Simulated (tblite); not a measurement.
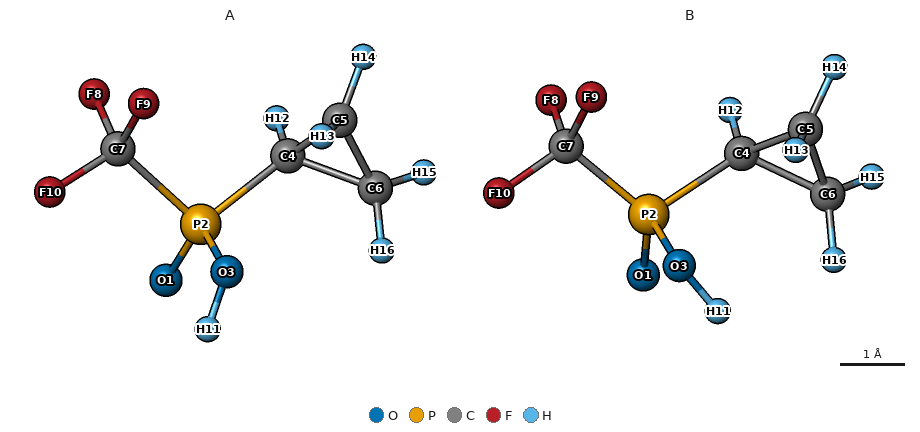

Two geometries of C4H6F3O2P, drawn at one scale. One is the start of a relaxation, the other its converged end. A ball-and-stick model, seen face on.

Method: GFN2-xTB geometry optimisation, gas phase in tblite. 

> Which of the two is the end point?

Structure A is the relaxed one. After 111 geometry steps the energy has fallen by 101.4 kJ/mol. The atom that moves furthest after the best rigid fit is H11 (0.84 Å). Largest moves by element: H 0.84 Å, P 0.31 Å, O 0.29 Å, F 0.27 Å, C 0.21 Å. Some distances before and after: P2–C7 1.741 → 1.894 Å, O1–P2 1.508 → 1.459 Å, P2–O3 1.630 → 1.597 Å, P2–C4 1.818 → 1.805 Å. Among the angles between lasting bonds that change: O1–P2–C4 101.5° → 119.8°, O3–P2–C7 110.9° → 100.7°, O1–P2–C7 121.2° → 111.4°. Groups turn about P2–O3 by about 55°. Cost: 0.45 s on 1 thread of AMD EPYC 9R45 96-Core Processor (shared host).
